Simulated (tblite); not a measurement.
# CH₅F₃Si₂: frequency calculation

- system: CH₅F₃Si₂
- method: GFN2-xTB harmonic vibrations, gas phase (tblite 0.8.0)

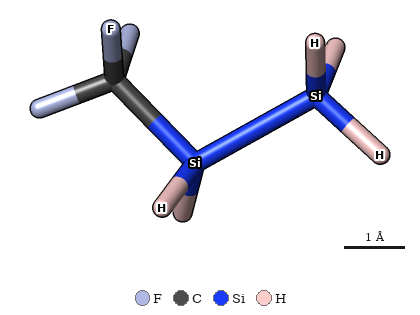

The structure as given in the input (stick view, seen at a tilt). Bond lengths as drawn: C–F 1.35 Å, C–Si 1.95 Å, H–Si 1.46 to 1.47 Å and Si–Si 2.32 Å.

## Input
```
{"job": {"kind": "ir", "xc": "GFN2-xTB", "basis": "xTB"}, "charge": 0, "multiplicity": 1}
F     -1.555993    -0.012049     1.579925
C     -1.602999     0.181350     0.242032
F     -1.610738     1.522501     0.066257
F     -2.813394    -0.253087    -0.154532
Si    -0.110725    -0.673140    -0.676547
Si     1.805635     0.282325     0.212451
H     -0.451576    -0.414494    -2.078480
H     -0.388606    -2.089419    -0.420371
H      2.978208    -0.312492    -0.435280
H      1.844011     1.728823    -0.014895
H      1.911602     0.042353     1.653475
```

The first line tells a small driver script what to run in tblite; the rest is the geometry in Å.

Run as:
```bash
OMP_NUM_THREADS=1 python <driver script> task.json out
```

## Output
```
mode    cm-1     km/mol
  1      27.1      0.02
  2      38.4      0.25
  3      78.5      2.00
  4     186.3      0.17
  5     211.2      2.34
  6     341.0     46.75
  7     365.4     74.56
  8     449.5      3.40
  9     450.7     12.00
 10     466.7      1.83
 11     473.6      5.20
 12     476.7      8.64
 13     596.7     27.21
 14     650.3    103.05
 15     676.6    543.90
 16     760.6    403.35
 17     789.9    139.46
 18     794.5     82.90
 19     801.6     83.92
 20    1010.9    189.56
 21    1025.7    220.59
 22    1136.3    103.97
 23    2237.6     34.97
 24    2245.7    180.34
 25    2247.8     86.14
 26    2261.0    624.10
 27    2262.4    263.85
```

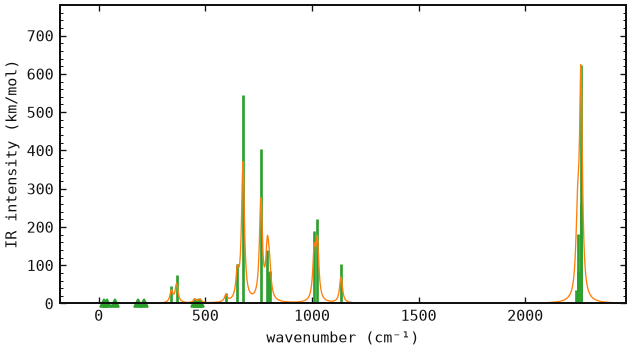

Harmonic infrared spectrum, unscaled: sticks (degenerate modes added up, dark ones marked on the axis) with a Lorentzian envelope of 16 cm⁻¹ full width, scaled to the tallest stick. 27 modes from 27 to 2262 cm⁻¹, none imaginary. The strongest line is at 2261 cm⁻¹ (624 km/mol).

## Key numbers

- outcome: converged
- total energy: −607.9065 eV
- zero-point energy: 32.9700 kcal/mol
- hardware: 1 CPU thread, shared host
- peak memory: 0.17 GiB

Run time: the GFN2-xTB harmonic vibrations run behind this (11 atoms in its input) needed 0.3 s (wall time) on one thread of Arm Neoverse V1. The machine was shared with other jobs.
